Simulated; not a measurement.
## Molecular dynamics of CH10O5 (part 1 of 3)

- system: CH10O5 (disordered cell, 16 atoms in the cell)
- method: DFT r2SCAN-D3(BJ), scalar-relativistic, plane waves, PAW, no spin polarisation

It belongs to a series of runs on one base structure; here: dynamics from the start. Figures and captions count atoms from 1; the log counts them from 0 in places.

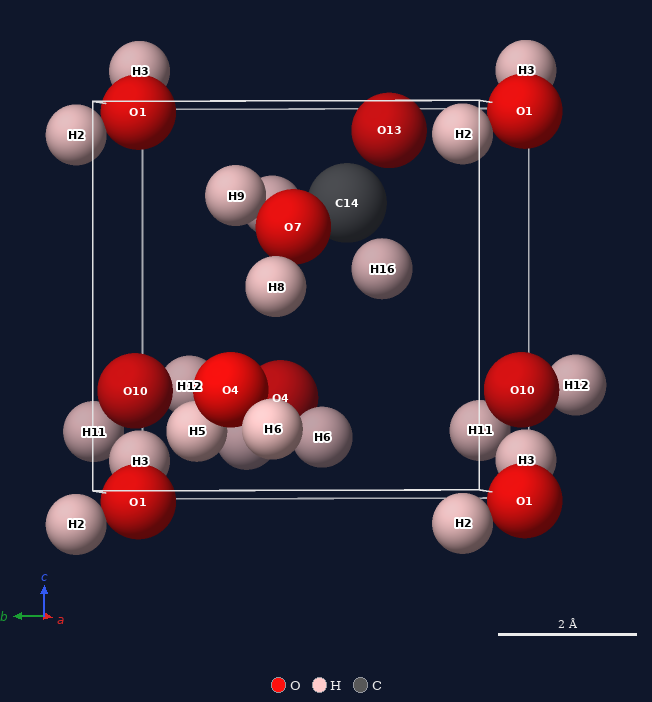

Fig. 1: The input geometry (spheres-only view of the cell of the calculation, seen at an oblique angle; atoms are numbered from 1 in the order of the input).

## Summary

| quantity | value |
| --- | --- |
| outcome | finished |
| mean temperature over the second half | 159 K |
| trajectory | 50 steps, 25 fs |
| ensemble | nvt_langevin |
| temperature in the input | 250.0 K |
| time step | 0.5 fs |
| electrons treated | 44 |
| potential energy (free energy of the electrons) (last step) | −3254.4424 eV |
| Fermi energy (last step) | −0.604 eV |
| largest force (length of the vector) (last step) | 2.472 eV/Å |
| hardware | 1 thread of Intel Xeon @ 2.50GHz (Skylake/Cascade Lake), 128 GiB of memory available, shared host |
| wall time | 6.3 min |
| peak memory | 0.63 GiB |

Notes on the run: the dispersion correction has no parameters fitted for this combination and takes those fitted for r2SCAN with other terms. The input asks for low accuracy. The k-point mesh is coarse for a cell of this size, so the results may not be converged. So short a trajectory is not equilibrated. The logged temperature at the start can lie below the typed one, since it is counted over all degrees of freedom. The temperature stays far from the 250 K of the thermostat over the second half: the run isn't equilibrated.

## Input
```yaml
accuracy: low
crystal:
  lattice:
    - [5.656653, 0.0, 0.0]
    - [0.0, 5.656653, 0.0]
    - [0.0, 0.0, 5.656653]
  atoms:
    - { symbol: O, position: [0.31552652, -0.07763541, 0.97882854] }
    - { symbol: H, position: [0.28477449, 0.07939767, 0.92003086] }
    - { symbol: H, position: [0.45298015, -0.06289957, 1.08630807] }
    - { symbol: O, position: [0.03477806, 0.64713121, 0.2593725] }
    - { symbol: H, position: [0.13035556, 0.74732361, 0.15508285] }
    - { symbol: H, position: [-0.03818825, 0.53013029, 0.15660333] }
    - { symbol: O, position: [0.29443258, 0.51851372, 0.68259963] }
    - { symbol: H, position: [0.2280811, 0.55542354, 0.52817436] }
    - { symbol: H, position: [0.30702909, 0.66958654, 0.76375675] }
    - { symbol: O, position: [0.67443323, 0.97703317, 0.27078072] }
    - { symbol: H, position: [0.7466166, 1.09370169, 0.16815811] }
    - { symbol: H, position: [0.79301604, 0.85174578, 0.28509782] }
    - { symbol: O, position: [0.79294375, 0.33494742, 0.94013133] }
    - { symbol: C, position: [0.77905394, 0.44213548, 0.75392692] }
    - { symbol: H, position: [0.78958601, 0.63749062, 0.74668894] }
    - { symbol: H, position: [0.75541824, 0.34854833, 0.58417908] }
basis:
  ecutwfc: 500.0
kpoints:
  mp_grid: { grid: [1, 1, 1] }
hamiltonian:
  xc: r2scan
  dispersion: d3bj
scf:
  occupations: { method: fermi_dirac, width: 0.05 }
  lower_state_search: "off"
md:
  timestep: 0.5
  n_steps: 50
  ensemble: nvt_langevin
  temperature: 250.0
  initial_velocities: maxwell_boltzmann
  seed: 550004
  friction: 0.02
```

Launched with:
```bash
dft run input.yaml --threads 1 --pin off --max-ram 3072MiB --backend cpu --events-out ev --progress --plain --runs-dir out
```

## Output
```
Warning: md: disabling space-group detection — thermal motion breaks the input geometry's symmetry, so no spatial operation reduces the k-mesh or symmetrises the density; time reversal is kept, so that k and −k are solved as one point where they differ and the mesh holds both, and exact exchange and, on two spinor components, a DFT+U term hold to it where the run has them: on two components no moment then forms, and a state that bears one, which a typed moment (crystal.atoms[].spin; refused beside efield: under a hybrid functional) reaches, can lie lower, under hf by electronvolts; crystal.symmetry.detect: false (a key that needs symmetry detection or time reversal refuses this as the deck is read) with time_reversal: false beside it drops time reversal too
Warning: the engine holds no damping parameters fitted to this dispersion correction and functional, so the run takes those fitted to r2scan beside the three-body term, which d3bj leaves out (hamiltonian.dispersion, under Limitations)
settings of this run that can trade accuracy for cost: accuracy: low. Do not mix this run's numbers with those of runs without the same settings; the input reference describes each key
Engine: dft, x86_64-unknown-linux-gnu
Pseudopotentials: kind: paw
Pseudopotential: O, paw, valence charge 6, recommended cutoff 500 eV (meta_gga), O.paw
Pseudopotential: H, paw, valence charge 1, recommended cutoff 500 eV (meta_gga), H.paw
Pseudopotential: C, paw, valence charge 4, recommended cutoff 500 eV (meta_gga), C.paw
Functional definition: r2SCAN
  parameter k0 = 0.174
  parameter k1 = 0.065
  parameter a1 = 4.9479
  exchange = r2scan_x(k0 = k0, k1 = k1, a1 = a1)
  correlation = r2scan_c
Crystal: 16 atoms, lattice volume = 181.000 Å³
Basis set: ecut = 500 eV, 4625 PW (Γ), exchange–correlation on 135×135×135 points (27 copies of the dense FFT grid, shifted against one another)
Bands: 38, of which v1, the nominal top of the filled ones, is band 22 counted from 1 (21 counted from 0)
Symmetry: 1 space group operations
k-points: 1
Non-local potential: O, projectors of the file, l = 0: 2, l = 1: 2, l = 2: 1
Non-local potential: H, projectors of the file, l = 0: 2, l = 1: 1
Non-local potential: C, projectors of the file, l = 0: 2, l = 1: 2, l = 2: 1
PAW form: soft (Blöchl's): semilocal exchange-correlation on the pseudo side does not see the compensation charge
PAW frozen core: O, regenerated for the run's functional (the file was generated under x = pbe(κ = 0.804, μ = 0.2195149727645171), c = pbe(β = 0.06672455060314922))
PAW frozen core: C, regenerated for the run's functional (the file was generated under x = pbe(κ = 0.804, μ = 0.2195149727645171), c = pbe(β = 0.06672455060314922))
PAW one-centre angular grid: O, 302 points (default); XC on 160 Gauss nodes
PAW one-centre angular grid: H, 302 points (default); XC on 160 Gauss nodes
PAW one-centre angular grid: C, 302 points (default); XC on 239 of its mesh's 2573 points in the sphere
Initial density: superposition of atomic densities (neutral atoms: chi_scale 0, normalization atom), corrected by the library's trained network
Initial wavefunctions: pseudopotential atomic-orbital guess
Functional: x = r2scan, c = r2scan; τ floored in thin density (d = 2e-4 eV/Å³)
SCF iter   1: F=-3254.773984 eV  HF=-3255.072927 eV  |F-HF|=2.99e-1  |Δ(HF+E_count)|=         —  Δρ=6.37e-3  dr2=6.55e-2  dr2_τ=8.83e-1  ethr=1.77e-3  ⟨swp⟩=6.0  Hψ=188  notcnv=0  defer=4
preconditioner: auto → Resta (q_TF=auto, 2.155 Å⁻¹)  ε∞=2.0  [insulator: Δε(μ)=4.923 eV  Ē_g=18.364 eV  σ=0.050 eV  W_gap=1.00  n_scr=26 (ndim 8)  ℏωp=18.3 eV  f_vac=0.308  D(μ)=0.00/eV (n_scr^D=0)  ε∞_Penn≈2.0]
SCF iter   2: F=-3254.801086 eV  HF=-3254.803180 eV  |F-HF|=2.09e-3  |Δ(HF+E_count)|=   2.70e-1  Δρ=3.51e-3  dr2=9.25e-3  dr2_τ=2.28e-3  ethr=1.49e-4  ⟨swp⟩=3.0  Hψ=85  notcnv=0  defer=9
SCF iter   3: F=-3254.801699 eV  HF=-3254.801134 eV  |F-HF|=5.66e-4  |Δ(HF+E_count)|=   2.05e-3  Δρ=1.29e-3  dr2=2.27e-3  dr2_τ=2.13e-4  ethr=2.10e-5  ⟨swp⟩=3.0  Hψ=62  notcnv=0
automatic band count: iteration 3 solves 29 bands in place of 38: the levels show a gap, and the empty bands left out lie too high to hold charge; the band table lists the bands solved (type scf.n_extra_bands for more)
SCF iter   4: F=-3254.802034 eV  HF=-3254.802104 eV  |F-HF|=7.06e-5  |Δ(HF+E_count)|=   9.71e-4  Δρ=4.39e-4  dr2=3.25e-4  dr2_τ=4.25e-5  ethr=5.16e-6  ⟨swp⟩=2.0  Hψ=58  notcnv=0
SCF iter   5: F=-3254.802178 eV  HF=-3254.802144 eV  |F-HF|=3.36e-5  |Δ(HF+E_count)|=   3.95e-5  Δρ=1.76e-4  dr2=4.80e-5  dr2_τ=8.38e-6  ethr=7.39e-7  ⟨swp⟩=2.0  Hψ=55  notcnv=0
SCF iter   6: F=-3254.802199 eV  HF=-3254.802182 eV  |F-HF|=1.67e-5  |Δ(HF+E_count)|=   3.79e-5  Δρ=5.06e-5  dr2=5.58e-6  dr2_τ=4.93e-7  ethr=1.09e-7  ⟨swp⟩=2.0  Hψ=55  notcnv=0
SCF iter   7: F=-3254.802197 eV  HF=-3254.802196 eV  |F-HF|=1.11e-6  |Δ(HF+E_count)|=   1.38e-5  Δρ=2.24e-5  dr2=8.23e-7  dr2_τ=9.77e-8  ethr=1.27e-8  ⟨swp⟩=2.0  Hψ=47  notcnv=0
SCF iter   8: F=-3254.802197 eV  HF=-3254.802197 eV  |F-HF|=2.28e-7  |Δ(HF+E_count)|=   1.23e-6  Δρ=6.18e-6  dr2=7.16e-8  dr2_τ=9.95e-9  ethr=1.87e-9  ⟨swp⟩=2.0  Hψ=49  notcnv=0
SCF iter   9: F=-3254.802197 eV  HF=-3254.802197 eV  |F-HF|=2.60e-8  |Δ(HF+E_count)|=   2.31e-7  Δρ=1.37e-6  dr2=3.96e-9  dr2_τ=2.71e-10  ethr=3.64e-11  ⟨swp⟩=5.0  Hψ=115  notcnv=0
SCF 1 converged in 9 iterations: F = -3254.802197 eV  dr2 = 3.96e-9
  greatest PAW one-centre occupation: 0.881 electrons in one spin orbital (limit 2), on the O atom at site 12 (counted from 0), in its partial waves of l = 0
md step     0: t =     0.00 fs  T =   234.4 K  F+E_penalty+E_count = -3254.80219722 eV  E_kin = 0.484725 eV  (9 SCF iters)
Initial density: handed on by an earlier stage of this run
Initial wavefunctions: those handed on with the density
iter 1 solved again at ethr=1.05e-5 eV; its pass at ethr=3.10e-3 eV (dr2=4.62e-3 eV) is discarded
SCF iter   1: F=-3254.788230 eV  HF=-3254.788716 eV  |F-HF|=4.86e-4  |Δ(HF+E_count)|=         —  Δρ=2.40e-3  dr2=4.71e-3  dr2_τ=3.11e-3  ethr=1.05e-5  ⟨swp⟩=2.0  Hψ=168  notcnv=0
automatic band count: iteration 1 solves 26 bands in place of 38: the levels show a gap, and the empty bands left out lie too high to hold charge; the band table lists the bands solved (type scf.n_extra_bands for more)
preconditioner: auto → Resta (q_TF=auto, 2.155 Å⁻¹)  ε∞=2.5  [insulator: Δε(μ)=4.864 eV  Ē_g=14.772 eV  σ=0.050 eV  W_gap=1.00  n_scr=26 (ndim 8)  ℏωp=18.3 eV  f_vac=0.317  D(μ)=0.00/eV (n_scr^D=0)  ε∞_Penn≈2.5]
SCF iter   2: F=-3254.789494 eV  HF=-3254.789416 eV  |F-HF|=7.82e-5  |Δ(HF+E_count)|=   7.00e-4  Δρ=1.13e-3  dr2=8.66e-4  dr2_τ=1.34e-4  ethr=1.05e-5  ⟨swp⟩=2.0  Hψ=53  notcnv=0
SCF iter   3: F=-3254.789575 eV  HF=-3254.789590 eV  |F-HF|=1.46e-5  |Δ(HF+E_count)|=   1.74e-4  Δρ=4.04e-4  dr2=1.52e-4  dr2_τ=2.86e-5  ethr=1.97e-6  ⟨swp⟩=2.0  Hψ=43  notcnv=0
SCF iter   4: F=-3254.789627 eV  HF=-3254.789624 eV  |F-HF|=3.35e-6  |Δ(HF+E_count)|=   3.41e-5  Δρ=7.13e-5  dr2=9.39e-6  dr2_τ=8.98e-7  ethr=3.45e-7  ⟨swp⟩=2.0  Hψ=49  notcnv=0
SCF iter   5: F=-3254.789620 eV  HF=-3254.789621 eV  |F-HF|=1.06e-6  |Δ(HF+E_count)|=   2.90e-6  Δρ=4.88e-5  dr2=4.06e-6  dr2_τ=5.45e-7  ethr=2.13e-8  ⟨swp⟩=2.0  Hψ=48  notcnv=0
SCF iter   6: F=-3254.789622 eV  HF=-3254.789622 eV  |F-HF|=2.11e-7  |Δ(HF+E_count)|=   6.60e-7  Δρ=1.26e-5  dr2=2.85e-7  dr2_τ=2.50e-8  ethr=9.23e-9  ⟨swp⟩=2.0  Hψ=48  notcnv=0
SCF iter   7: F=-3254.789622 eV  HF=-3254.789622 eV  |F-HF|=3.41e-8  |Δ(HF+E_count)|=   2.47e-7  Δρ=5.62e-6  dr2=4.66e-8  dr2_τ=6.35e-9  ethr=6.47e-10  ⟨swp⟩=2.0  Hψ=48  notcnv=0
SCF iter   8: F=-3254.789622 eV  HF=-3254.789622 eV  |F-HF|=5.46e-9  |Δ(HF+E_count)|=   4.40e-8  Δρ=1.47e-6  dr2=4.13e-9  dr2_τ=5.17e-10  ethr=3.64e-11  ⟨swp⟩=5.0  Hψ=111  notcnv=0
SCF 2 converged in 8 iterations: F = -3254.789622 eV  dr2 = 4.13e-9
[...]
md step     1: t =     0.50 fs  T =   227.3 K  F+E_penalty+E_count = -3254.78962210 eV  E_kin = 0.470137 eV  (8 SCF iters)
[... from here on the SCF iterations and repeated set-up lines of each step are left out, up to the last step ...]
md step     2: t =     1.00 fs  T =   224.5 K  F+E_penalty+E_count = -3254.75822536 eV  E_kin = 0.464351 eV  (8 SCF iters)
md step     3: t =     1.50 fs  T =   197.9 K  F+E_penalty+E_count = -3254.71882096 eV  E_kin = 0.409237 eV  (8 SCF iters)
md step     4: t =     2.00 fs  T =   184.0 K  F+E_penalty+E_count = -3254.68768129 eV  E_kin = 0.380505 eV  (8 SCF iters)
md step     5: t =     2.50 fs  T =   172.2 K  F+E_penalty+E_count = -3254.67469900 eV  E_kin = 0.356174 eV  (6 SCF iters)
md step     6: t =     3.00 fs  T =   179.3 K  F+E_penalty+E_count = -3254.67964702 eV  E_kin = 0.370808 eV  (6 SCF iters)
md step     7: t =     3.50 fs  T =   190.8 K  F+E_penalty+E_count = -3254.69600091 eV  E_kin = 0.394577 eV  (6 SCF iters)
md step     8: t =     4.00 fs  T =   190.1 K  F+E_penalty+E_count = -3254.71208065 eV  E_kin = 0.393258 eV  (6 SCF iters)
md step     9: t =     4.50 fs  T =   183.7 K  F+E_penalty+E_count = -3254.71595763 eV  E_kin = 0.379923 eV  (5 SCF iters)
md step    10: t =     5.00 fs  T =   174.0 K  F+E_penalty+E_count = -3254.69986526 eV  E_kin = 0.359880 eV  (8 SCF iters)
md step    11: t =     5.50 fs  T =   164.7 K  F+E_penalty+E_count = -3254.66528674 eV  E_kin = 0.340578 eV  (6 SCF iters)
md step    12: t =     6.00 fs  T =   138.7 K  F+E_penalty+E_count = -3254.62052559 eV  E_kin = 0.286874 eV  (5 SCF iters)
md step    13: t =     6.50 fs  T =   120.9 K  F+E_penalty+E_count = -3254.57753742 eV  E_kin = 0.249951 eV  (6 SCF iters)
md step    14: t =     7.00 fs  T =   107.0 K  F+E_penalty+E_count = -3254.55050901 eV  E_kin = 0.221248 eV  (6 SCF iters)
md step    15: t =     7.50 fs  T =   116.5 K  F+E_penalty+E_count = -3254.54529755 eV  E_kin = 0.240903 eV  (6 SCF iters)
md step    16: t =     8.00 fs  T =   136.4 K  F+E_penalty+E_count = -3254.55755341 eV  E_kin = 0.282186 eV  (6 SCF iters)
md step    17: t =     8.50 fs  T =   144.6 K  F+E_penalty+E_count = -3254.58020669 eV  E_kin = 0.299152 eV  (6 SCF iters)
md step    18: t =     9.00 fs  T =   152.9 K  F+E_penalty+E_count = -3254.60155766 eV  E_kin = 0.316274 eV  (6 SCF iters)
md step    19: t =     9.50 fs  T =   151.2 K  F+E_penalty+E_count = -3254.61055140 eV  E_kin = 0.312759 eV  (6 SCF iters)
md step    20: t =    10.00 fs  T =   153.5 K  F+E_penalty+E_count = -3254.60133342 eV  E_kin = 0.317554 eV  (8 SCF iters)
md step    21: t =    10.50 fs  T =   153.9 K  F+E_penalty+E_count = -3254.57570433 eV  E_kin = 0.318287 eV  (6 SCF iters)
md step    22: t =    11.00 fs  T =   139.9 K  F+E_penalty+E_count = -3254.53740130 eV  E_kin = 0.289295 eV  (6 SCF iters)
md step    23: t =    11.50 fs  T =   118.7 K  F+E_penalty+E_count = -3254.50548280 eV  E_kin = 0.245524 eV  (6 SCF iters)
md step    24: t =    12.00 fs  T =   124.0 K  F+E_penalty+E_count = -3254.49500008 eV  E_kin = 0.256418 eV  (6 SCF iters)
md step    25: t =    12.50 fs  T =   120.7 K  F+E_penalty+E_count = -3254.50057421 eV  E_kin = 0.249593 eV  (5 SCF iters)
md step    26: t =    13.00 fs  T =   135.5 K  F+E_penalty+E_count = -3254.51405257 eV  E_kin = 0.280213 eV  (5 SCF iters)
md step    27: t =    13.50 fs  T =   145.0 K  F+E_penalty+E_count = -3254.52657429 eV  E_kin = 0.299879 eV  (6 SCF iters)
md step    28: t =    14.00 fs  T =   155.7 K  F+E_penalty+E_count = -3254.53131116 eV  E_kin = 0.322107 eV  (6 SCF iters)
md step    29: t =    14.50 fs  T =   151.8 K  F+E_penalty+E_count = -3254.52655494 eV  E_kin = 0.314012 eV  (5 SCF iters)
md step    30: t =    15.00 fs  T =   151.8 K  F+E_penalty+E_count = -3254.51480368 eV  E_kin = 0.313930 eV  (8 SCF iters)
md step    31: t =    15.50 fs  T =   140.1 K  F+E_penalty+E_count = -3254.50226013 eV  E_kin = 0.289822 eV  (6 SCF iters)
md step    32: t =    16.00 fs  T =   131.0 K  F+E_penalty+E_count = -3254.49476165 eV  E_kin = 0.270935 eV  (6 SCF iters)
md step    33: t =    16.50 fs  T =   132.2 K  F+E_penalty+E_count = -3254.49661173 eV  E_kin = 0.273430 eV  (6 SCF iters)
md step    34: t =    17.00 fs  T =   141.7 K  F+E_penalty+E_count = -3254.50632260 eV  E_kin = 0.293156 eV  (6 SCF iters)
md step    35: t =    17.50 fs  T =   164.5 K  F+E_penalty+E_count = -3254.51907226 eV  E_kin = 0.340211 eV  (6 SCF iters)
md step    36: t =    18.00 fs  T =   174.0 K  F+E_penalty+E_count = -3254.52947129 eV  E_kin = 0.359932 eV  (5 SCF iters)
md step    37: t =    18.50 fs  T =   192.7 K  F+E_penalty+E_count = -3254.53156923 eV  E_kin = 0.398563 eV  (5 SCF iters)
md step    38: t =    19.00 fs  T =   189.5 K  F+E_penalty+E_count = -3254.52539617 eV  E_kin = 0.391959 eV  (6 SCF iters)
md step    39: t =    19.50 fs  T =   178.3 K  F+E_penalty+E_count = -3254.51425036 eV  E_kin = 0.368744 eV  (5 SCF iters)
md step    40: t =    20.00 fs  T =   153.2 K  F+E_penalty+E_count = -3254.50057054 eV  E_kin = 0.316747 eV  (8 SCF iters)
md step    41: t =    20.50 fs  T =   146.1 K  F+E_penalty+E_count = -3254.48939216 eV  E_kin = 0.302057 eV  (5 SCF iters)
md step    42: t =    21.00 fs  T =   143.9 K  F+E_penalty+E_count = -3254.48385741 eV  E_kin = 0.297559 eV  (5 SCF iters)
md step    43: t =    21.50 fs  T =   142.7 K  F+E_penalty+E_count = -3254.48315692 eV  E_kin = 0.295093 eV  (6 SCF iters)
md step    44: t =    22.00 fs  T =   156.3 K  F+E_penalty+E_count = -3254.48993769 eV  E_kin = 0.323184 eV  (6 SCF iters)
md step    45: t =    22.50 fs  T =   166.1 K  F+E_penalty+E_count = -3254.50063613 eV  E_kin = 0.343463 eV  (5 SCF iters)
md step    46: t =    23.00 fs  T =   187.0 K  F+E_penalty+E_count = -3254.50784643 eV  E_kin = 0.386799 eV  (5 SCF iters)
md step    47: t =    23.50 fs  T =   190.8 K  F+E_penalty+E_count = -3254.50647881 eV  E_kin = 0.394556 eV  (6 SCF iters)
md step    48: t =    24.00 fs  T =   190.6 K  F+E_penalty+E_count = -3254.49309549 eV  E_kin = 0.394201 eV  (5 SCF iters)
md step    49: t =    24.50 fs  T =   185.0 K  F+E_penalty+E_count = -3254.46855304 eV  E_kin = 0.382555 eV  (6 SCF iters)
automatic band count: iteration 1 solves 26 bands in place of 38: the levels show a gap, and the empty bands left out lie too high to hold charge; the band table lists the bands solved (type scf.n_extra_bands for more)
preconditioner: auto → Resta (q_TF=auto, 2.155 Å⁻¹)  ε∞=2.5  [insulator: Δε(μ)=4.797 eV  Ē_g=14.733 eV  σ=0.050 eV  W_gap=1.00  n_scr=26 (ndim 8)  ℏωp=18.3 eV  f_vac=0.319  D(μ)=0.00/eV (n_scr^D=0)  ε∞_Penn≈2.5]
[...]
SCF iter   2: F=-3254.442306 eV  HF=-3254.442177 eV  |F-HF|=1.28e-4  |Δ(HF+E_count)|=   9.05e-4  Δρ=8.78e-4  dr2=5.25e-4  dr2_τ=8.39e-5  ethr=5.09e-6  ⟨swp⟩=2.0  Hψ=53  notcnv=0
SCF iter   3: F=-3254.442351 eV  HF=-3254.442359 eV  |F-HF|=8.22e-6  |Δ(HF+E_count)|=   1.82e-4  Δρ=3.42e-4  dr2=1.23e-4  dr2_τ=2.18e-5  ethr=1.19e-6  ⟨swp⟩=2.0  Hψ=48  notcnv=0
SCF iter   4: F=-3254.442391 eV  HF=-3254.442387 eV  |F-HF|=3.54e-6  |Δ(HF+E_count)|=   2.85e-5  Δρ=7.01e-5  dr2=1.03e-5  dr2_τ=9.04e-7  ethr=2.79e-7  ⟨swp⟩=2.0  Hψ=48  notcnv=0
SCF iter   5: F=-3254.442374 eV  HF=-3254.442374 eV  |F-HF|=8.58e-9  |Δ(HF+E_count)|=   1.36e-5  Δρ=4.13e-5  dr2=3.04e-6  dr2_τ=3.94e-7  ethr=2.33e-8  ⟨swp⟩=2.0  Hψ=48  notcnv=0
SCF iter   6: F=-3254.442375 eV  HF=-3254.442375 eV  |F-HF|=1.92e-7  |Δ(HF+E_count)|=   1.09e-6  Δρ=1.20e-5  dr2=2.18e-7  dr2_τ=2.63e-8  ethr=6.90e-9  ⟨swp⟩=2.0  Hψ=48  notcnv=0
SCF iter   7: F=-3254.442375 eV  HF=-3254.442375 eV  |F-HF|=9.34e-9  |Δ(HF+E_count)|=   2.23e-7  Δρ=6.09e-6  dr2=5.83e-8  dr2_τ=7.95e-9  ethr=4.96e-10  ⟨swp⟩=2.0  Hψ=48  notcnv=0
SCF iter   8: F=-3254.442375 eV  HF=-3254.442375 eV  |F-HF|=5.73e-9  |Δ(HF+E_count)|=   2.81e-8  Δρ=1.38e-6  dr2=3.08e-9  dr2_τ=5.05e-10  ethr=3.64e-11  ⟨swp⟩=5.0  Hψ=112  notcnv=0
SCF 51 converged in 8 iterations: F = -3254.442375 eV  dr2 = 3.08e-9
md step    50: t =    25.00 fs  T =   175.1 K  F+E_penalty+E_count = -3254.44237516 eV  E_kin = 0.362136 eV  (8 SCF iters)
iter 1 solved again at ethr=7.02e-12 eV; its pass at ethr=3.10e-3 eV (dr2=3.09e-9 eV) is discarded
SCF iter   1: F=-3254.442375 eV  HF=-3254.442375 eV  |F-HF|=5.73e-9  |Δ(HF+E_count)|=         —  Δρ=1.38e-6  dr2=3.08e-9  dr2_τ=5.05e-10  ethr=7.02e-12  ⟨swp⟩=4.0  Hψ=201  notcnv=0
preconditioner: auto → Resta (q_TF=auto, 2.155 Å⁻¹)  ε∞=2.0  [insulator: Δε(μ)=4.793 eV  Ē_g=18.404 eV  σ=0.050 eV  W_gap=1.00  n_scr=26 (ndim 8)  ℏωp=18.3 eV  f_vac=0.319  D(μ)=0.00/eV (n_scr^D=0)  ε∞_Penn≈2.0]
SCF iter   2: F=-3254.442375 eV  HF=-3254.442375 eV  |F-HF|=2.67e-9  |Δ(HF+E_count)|=   4.05e-9  Δρ=6.35e-7  dr2=8.91e-10  dr2_τ=7.57e-11  ethr=7.00e-12  ⟨swp⟩=4.0  Hψ=99  notcnv=0
SCF 52 converged in 2 iterations: F = -3254.442375 eV  dr2 = 8.91e-10
```
